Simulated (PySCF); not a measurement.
C₄H₅B, SMILES `B1C=CC=C1`.

Method: def2-SVP basis; geometry: GFN2-xTB; program: PySCF. No frequency check shows the geometry to be a minimum.

Coordinates in Å:

```
B1       0.0033    1.3315    0.0000
C2      -1.2288    0.3484    0.0000
C3      -0.7457   -0.8976    0.0000
C4       0.7418   -0.9005    0.0000
C5       1.2298    0.3436    0.0000
H6       0.0064    2.4965    0.0000
H7      -2.2847    0.5661    0.0000
H8      -1.3101   -1.8176    0.0000
H9       1.3026   -1.8227    0.0000
H10      2.2865    0.5571    0.0000
```

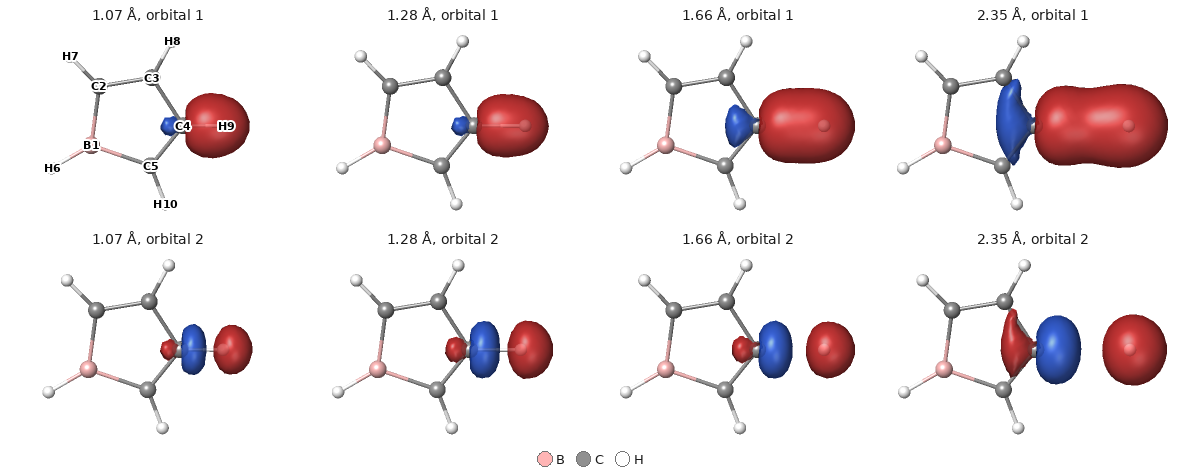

Rigid stretch of the C4–H9 bond. The two CASSCF(2,2) natural orbitals nearest half filling (orbital 1 the more occupied).

> How do the occupations change along the stretch?

1.07 Å: 1.98 and 0.02; 1.28 Å: 1.97 and 0.03; 1.66 Å: 1.91 and 0.09; 2.35 Å: 1.61 and 0.39. At the longest distance computed (3.00 Å) they are 1.28 and 0.72, and the effective number of unpaired electrons is 1.7.

UHF's ⟨S²⟩ passes 1 along the scan (up to 1.79), so it also polarises electrons outside the stretched bond; its energy lowering isn't due to that bond alone.

UHF already breaks spin symmetry near equilibrium here (⟨S²⟩ = 0.72 at 1.07 Å), for reasons apart from this bond.

> How much energy does the stretch cost?

By CASSCF, 4.6 eV from the lowest point of the scan (1.07 Å) to 3.00 Å; RHF gives 7.7 eV from its own lowest point. The fragments aren't relaxed and dynamic correlation is missing, so this isn't a bond dissociation energy.

Time and hardware: the PySCF run behind this (10 atoms in its input) took 4.8 min on one thread of Arm Neoverse V2. The host was shared with other jobs.
